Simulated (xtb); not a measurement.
## Molecular dynamics of SbBrCl₂

The run: molecular dynamics of SbBrCl₂, SMILES [Cl][Sb]([Cl])[Br]. Method and program: GFN1-xTB (xtb 6.7.1).

The dynamics carries a metadynamics bias. The geometry was optimised with GFN2-xTB.

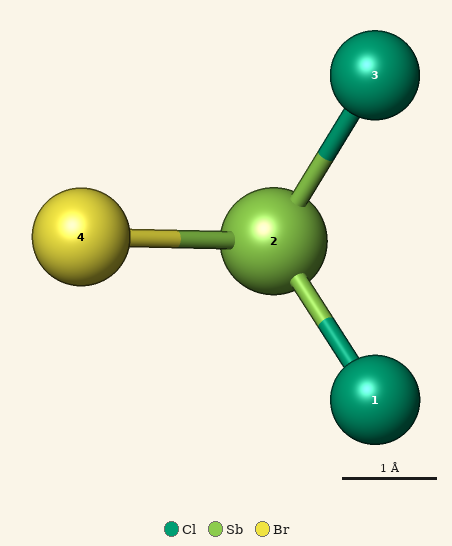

Figure 1. The input geometry (ball-and-stick view, seen on its broad side; atoms are numbered from 1 in the order of the input). Sticks mark near contacts. Bond lengths as drawn: Br–Sb 2.52 Å and Cl–Sb 2.36 Å.

Summary:

| quantity | value |
| --- | --- |
| outcome | finished |
| trajectory | 10 frames kept, 90 fs |
| electrons treated | 26 |
| potential energy (first step) | −15.062386 hartree |
| dispersion energy (first step) | −0.002401 hartree |
| basis functions (first step) | 40 |
| hardware | 1 thread of Intel Xeon @ 2.50GHz (Skylake/Cascade Lake), 64 GiB of memory available, shared host |
| wall time | 1.1 s |
| peak memory | 0.07 GiB |

So short a trajectory is not equilibrated.

Input (mol.json):
```
{
 "schema_name": "qcschema_molecule",
 "schema_version": 2,
 "symbols": [
  "Cl",
  "Sb",
  "Cl",
  "Br"
 ],
 "geometry": [
  2.41209367,
  0.86792097,
  2.91771635,
  -1.44731478,
  -0.23818864,
  0.96234681,
  0.24229312,
  -3.66548098,
  -1.3461294,
  -1.1021941,
  2.92180005,
  -2.5722952
 ],
 "molecular_charge": 0,
 "molecular_multiplicity": 1
}
```

File detailed.inp:
```
$md
   temp=298.15
   time=0.1
   step=1
   dump=10
   hmass=1
   shake=0
$metadyn
   kpush=0.008
   alp=0.3
$wall
   potential=logfermi
   sphere: 8.2, all
$end
```

Launch command:
```bash
xtb mol.json --gfn1 --input detailed.inp --metadyn 50 -P 1 > xtb.out 2> xtb.err
```

What the program printed:
```
* xtb version 6.7.1
   ID    Z sym.   atoms
    1   17 Cl     1, 3
    2   51 Sb     2
    3   35 Br     4
spherical wallpotential with radius    4.3392535 Å

           -------------------------------------------------
          |                Calculation Setup                |
           -------------------------------------------------

          program call               : xtb mol.json --gfn1 --input detailed.inp --metadyn 50 -P 1
          coordinate file            : mol.json
          omp threads                :                     1

########################################################################
[WARNING] Please study the warnings concerning your input carefully
-1- prog_main_parseArguments: The use of '--gfn1' is discouraged, please use '--gfn 1' next time
########################################################################

           -------------------------------------------------
          |                 G F N 1 - x T B                 |
           -------------------------------------------------

      * Hamiltonian:
        H0-scaling (s, p, d)           1.850000    2.250000    2.000000
        zeta-weighting                 0.000000
      * Dispersion:
        s8                             2.400000
        a1                             0.630000
        a2                             5.000000
        s9                             0.000000
      * Repulsion:
        kExp                           1.500000
        rExp                           1.000000
      * Coulomb:
        alpha                          2.000000
        third order                    atomic
        anisotropic                    false
      * Halogen bond correction:
        rad-scale                      1.300000
        damping                        0.440000

          ...................................................
          :                      SETUP                      :
          :.................................................:
          :  # basis functions                  40          :
          :  # atomic orbitals                  36          :
          :  # shells                           12          :
          :  # electrons                        26          :
          :  # halogen bonds                     0          :
          :  max. iterations                   250          :
          :  Hamiltonian                  GFN1-xTB          :
          :  restarted?                      false          :
          :  GBSA solvation                  false          :
          :  PC potential                    false          :
          :  electronic temp.          300.0000000     K    :
          :  accuracy                    1.0000000          :
          :  -> integral cutoff          0.2500000E+02      :
          :  -> integral neglect         0.1000000E-07      :
          :  -> SCF convergence          0.1000000E-05 Eh   :
          :  -> wf. convergence          0.2000000E-04 e    :
          :  Broyden damping             0.4000000          :
          :  net charge                          0          :
          :  unpaired electrons                  0          :
          ...................................................

 iter      E             dE          RMSdq      gap      omega  full diag
   1    -15.0026828 -0.150027E+02  0.569E+00    4.51       0.0  T
   2    -14.9597623  0.429205E-01  0.625E+00    5.68       1.0  T
   3    -15.0701803 -0.110418E+00  0.309E+00    5.48       1.0  T
   4    -15.0688437  0.133658E-02  0.631E-01    5.28       1.0  T
   5    -15.0719103 -0.306658E-02  0.670E-02    5.41       1.0  T
   6    -15.0719525 -0.422503E-04  0.660E-03    5.42       7.6  T
   7    -15.0719527 -0.140074E-06  0.710E-04    5.42      70.4  T
   8    -15.0719527 -0.249251E-08  0.706E-05    5.42     708.2  T
   9    -15.0719527 -0.378577E-10  0.940E-06    5.42    5321.5  T

   *** convergence criteria satisfied after 9 iterations ***

         #    Occupation            Energy/Eh            Energy/eV
      -------------------------------------------------------------
         1        2.0000           -0.9312191             -25.3398
       ...           ...                  ...                  ...
         7        2.0000           -0.5081595             -13.8277
         8        2.0000           -0.4892361             -13.3128
         9        2.0000           -0.4889627             -13.3054
        10        2.0000           -0.4738735             -12.8948
        11        2.0000           -0.4654288             -12.6650
        12        2.0000           -0.4635921             -12.6150
        13        2.0000           -0.4627926             -12.5932 (HOMO)
        14                         -0.2635520              -7.1716 (LUMO)
        15                         -0.2578026              -7.0152
        16                         -0.2485101              -6.7623
        17                         -0.1252147              -3.4073
        18                         -0.1171127              -3.1868
       ...                                ...                  ...
        36                          0.2209678               6.0128
      -------------------------------------------------------------
                  HL-Gap            0.1992405 Eh            5.4216 eV
             Fermi-level           -0.3631723 Eh           -9.8824 eV

 SCC (total)                   0 d,  0 h,  0 min,  0.010 sec
 SCC setup                      ...        0 min,  0.000 sec (  0.732%)
 Dispersion                     ...        0 min,  0.000 sec (  0.243%)
 classical contributions        ...        0 min,  0.000 sec (  0.112%)
 integral evaluation            ...        0 min,  0.003 sec ( 25.960%)
 iterations                     ...        0 min,  0.003 sec ( 30.886%)
 molecular gradient             ...        0 min,  0.004 sec ( 40.607%)
 printout                       ...        0 min,  0.000 sec (  1.348%)

         :::::::::::::::::::::::::::::::::::::::::::::::::::::
         ::                     SUMMARY                     ::
         :::::::::::::::::::::::::::::::::::::::::::::::::::::
         :: total energy             -15.062385695108 Eh    ::
         :: gradient norm              0.016917769849 Eh/a0 ::
         :: HOMO-LUMO gap              5.421610640608 eV    ::
         ::.................................................::
         :: SCC energy               -15.071952654659 Eh    ::
         :: -> electrostatic           0.021689901244 Eh    ::
         :: repulsion energy           0.011968339764 Eh    ::
         :: dispersion energy         -0.002401380213 Eh    ::
         :: halogen bond corr.         0.000000000000 Eh    ::
         :: add. restraining           0.000000000000 Eh    ::
         :: total charge               0.000000000000 e     ::
         :::::::::::::::::::::::::::::::::::::::::::::::::::::

           -------------------------------------------------
          |                Property Printout                |
           -------------------------------------------------

    * Orbital Energies and Occupations

         #    Occupation            Energy/Eh            Energy/eV
      -------------------------------------------------------------
         1        2.0000           -0.9312191             -25.3398
         2        2.0000           -0.9126423             -24.8343
         3        2.0000           -0.8810392             -23.9743
         4        2.0000           -0.7267910             -19.7770
         5        2.0000           -0.5216563             -14.1950
         6        2.0000           -0.5173535             -14.0779
         7        2.0000           -0.5081595             -13.8277
         8        2.0000           -0.4892361             -13.3128
         9        2.0000           -0.4889627             -13.3054
        10        2.0000           -0.4738735             -12.8948
        11        2.0000           -0.4654288             -12.6650
        12        2.0000           -0.4635921             -12.6150
        13        2.0000           -0.4627926             -12.5932 (HOMO)
        14                         -0.2635520              -7.1716 (LUMO)
        15                         -0.2578026              -7.0152
        16                         -0.2485101              -6.7623
        17                         -0.1252147              -3.4073
        18                         -0.1171127              -3.1868
        19                         -0.1116939              -3.0393
        20                         -0.1109360              -3.0187
        21                         -0.0620540              -1.6886
        22                         -0.0593461              -1.6149
        23                         -0.0516396              -1.4052
        24                         -0.0497997              -1.3551
       ...                                ...                  ...
        36                          0.2209678               6.0128
      -------------------------------------------------------------
                  HL-Gap            0.1992405 Eh            5.4216 eV
             Fermi-level           -0.3631723 Eh           -9.8824 eV

  Mulliken/CM5 charges         n(s)   n(p)   n(d)
     1Cl   -0.14685 -0.15467   1.934  5.221 -0.009
     2Sb    0.35811  0.36581   1.998  1.911  0.732
     3Cl   -0.14649 -0.15432   1.934  5.221 -0.009
     4Br   -0.06477 -0.05683   1.948  5.134 -0.017

Wiberg/Mayer (AO) data.
largest (>0.10) Wiberg bond orders for each atom

 ---------------------------------------------------------------------------
     #   Z sym  total        # sym  WBO       # sym  WBO       # sym  WBO
 ---------------------------------------------------------------------------
     1  17 Cl   1.346 --     2 Sb   1.269
     2  51 Sb   3.867 --     4 Br   1.328     3 Cl   1.270     1 Cl   1.269
     3  17 Cl   1.346 --     2 Sb   1.270
     4  35 Br   1.407 --     2 Sb   1.328
 ---------------------------------------------------------------------------

Topologies differ in total number of bonds
Writing topology from bond orders to xtbtopo.mol

 dipole moment from electron density (au)
     X       Y       Z
  -1.9553  -0.2135   1.2191  total (Debye):    5.882

           -------------------------------------------------
          | TOTAL ENERGY              -15.062385695108 Eh   |
          | GRADIENT NORM               0.016917769849 Eh/α |
          | HOMO-LUMO GAP               5.421610640608 eV   |
           -------------------------------------------------
           -------------------------------------------------
          |                  Meta Dynamics                  |
           -------------------------------------------------
 trajectories on xtb.trj or xtb.trj.<n>

 MD time /ps        :    0.10
 dt /fs             :    1.00
 SCC accuracy       :    2.00
 temperature /K     :  298.15
 max steps          :   100
 block length (av.) :  5000
 dumpstep(trj) /fs  :   10.00    10
 dumpstep(coords)/fs: 1000.00  1000
 H atoms mass (amu) :     1
 # deg. of freedom  :    12
 SHAKE off
 Berendsen THERMOSTAT on
 --- metadynamics parameter ---
 kpush  :    0.008
 alpha  :    0.300
 update :      50
         time (ps)    <Epot>      Ekin   <T>   T     Etot
      0    0.00      0.00000   0.0057    0.    0.   -15.05660
 average properties
 Epot               :  -14.906888310138894
 Epot (accurate SCC):  -15.055603176415291
 Ekin               :   2.6499599824630843E-003
 Etot               :  -14.904238350156431
 T                  :   139.46532798647596
 normal exit of md()

------------------------------------------------------------------------
------------------------------------------------------------------------
 total:
 *  cpu-time:     0 d,  0 h,  0 min,  0.977 sec
 * ratio c/w:     1.000 speedup
 SCF:
 *  cpu-time:     0 d,  0 h,  0 min,  0.011 sec
 * ratio c/w:     1.000 speedup
 MD:
 *  cpu-time:     0 d,  0 h,  0 min,  0.959 sec
 * ratio c/w:     1.000 speedup
```

Standard error:
```
normal termination of xtb
```

Trajectory as extended XYZ (Å, eV, eV/Å), 10 frames, from step=0 to step=9:
```
4
Properties=species:S:1:pos:R:3 step=0 time_fs=0.0 energy=-409.86513
Cl    1.2764    0.4593    1.5440
Sb   -0.7659   -0.1260    0.5092
Cl    0.1282   -1.9397   -0.7123
Br   -0.5833    1.5461   -1.3612
4
Properties=species:S:1:pos:R:3 step=1 time_fs=10.0 energy=-409.81608
Cl    1.2397    0.4297    1.5077
Sb   -0.7591   -0.1155    0.5116
Cl    0.1434   -1.9110   -0.7000
Br   -0.5801    1.5309   -1.3503
4
Properties=species:S:1:pos:R:3 step=2 time_fs=20.0 energy=-409.71906
Cl    1.2149    0.4047    1.4818
Sb   -0.7551   -0.1080    0.5109
Cl    0.1538   -1.8854   -0.6886
Br   -0.5799    1.5191   -1.3427
4
Properties=species:S:1:pos:R:3 step=3 time_fs=30.0 energy=-409.67566
Cl    1.2206    0.3901    1.4772
Sb   -0.7587   -0.1047    0.5088
Cl    0.1627   -1.8695   -0.6807
Br   -0.5808    1.5135   -1.3409
4
Properties=species:S:1:pos:R:3 step=4 time_fs=40.0 energy=-409.69766
Cl    1.2568    0.3864    1.4947
Sb   -0.7702   -0.1057    0.5068
Cl    0.1708   -1.8670   -0.6788
Br   -0.5830    1.5156   -1.3465
4
Properties=species:S:1:pos:R:3 step=5 time_fs=50.0 energy=-409.69059
Cl    1.3039    0.3900    1.5251
Sb   -0.7833   -0.1098    0.5065
Cl    0.1762   -1.8768   -0.6818
Br   -0.5862    1.5246   -1.3582
4
Properties=species:S:1:pos:R:3 step=6 time_fs=60.0 energy=-409.64165
Cl    1.3399    0.3955    1.5570
Sb   -0.7907   -0.1152    0.5080
Cl    0.1759   -1.8930   -0.6862
Br   -0.5908    1.5376   -1.3727
4
Properties=species:S:1:pos:R:3 step=7 time_fs=70.0 energy=-409.60978
Cl    1.3506    0.3991    1.5829
Sb   -0.7874   -0.1202    0.5099
Cl    0.1675   -1.9101   -0.6881
Br   -0.5969    1.5513   -1.3862
4
Properties=species:S:1:pos:R:3 step=8 time_fs=80.0 energy=-409.63129
Cl    1.3311    0.3992    1.5993
Sb   -0.7716   -0.1235    0.5107
Cl    0.1504   -1.9250   -0.6858
Br   -0.6047    1.5629   -1.3958
4
Properties=species:S:1:pos:R:3 step=9 time_fs=90.0 energy=-409.67379
Cl    1.2868    0.3964    1.6067
Sb   -0.7457   -0.1240    0.5093
Cl    0.1265   -1.9378   -0.6801
Br   -0.6139    1.5704   -1.3995
```

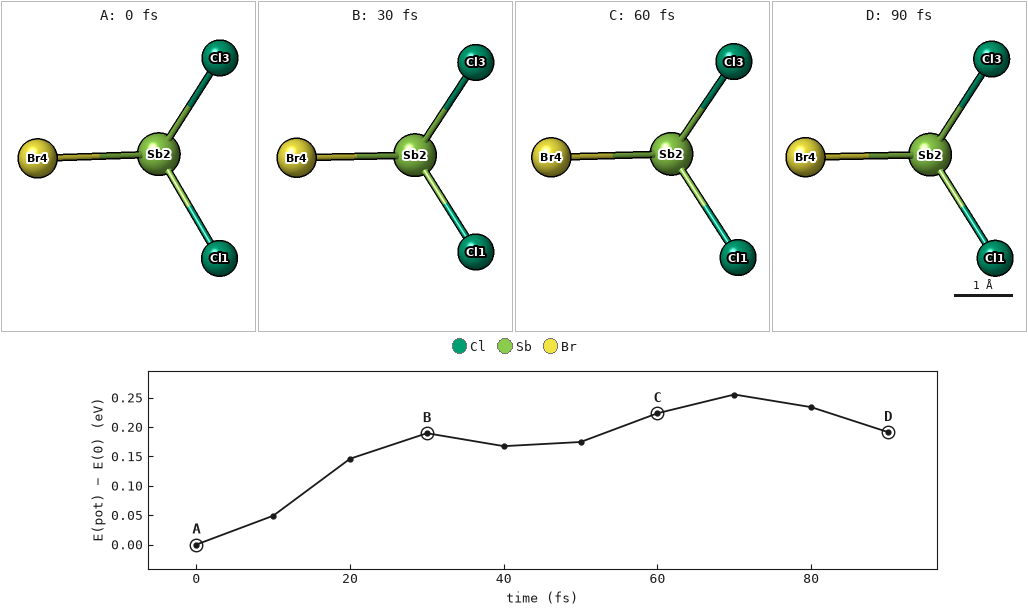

Figure 2. Frames of the molecular dynamics (ball-and-stick, seen at a tilt) above the curves, on which the letters mark them. The trajectory kept here has 10 frames over 90 fs. The potential energy ends 0.191 eV above its first value. After an unweighted best fit of the last frame on the first, the root-mean-square displacement is 0.05 Å.
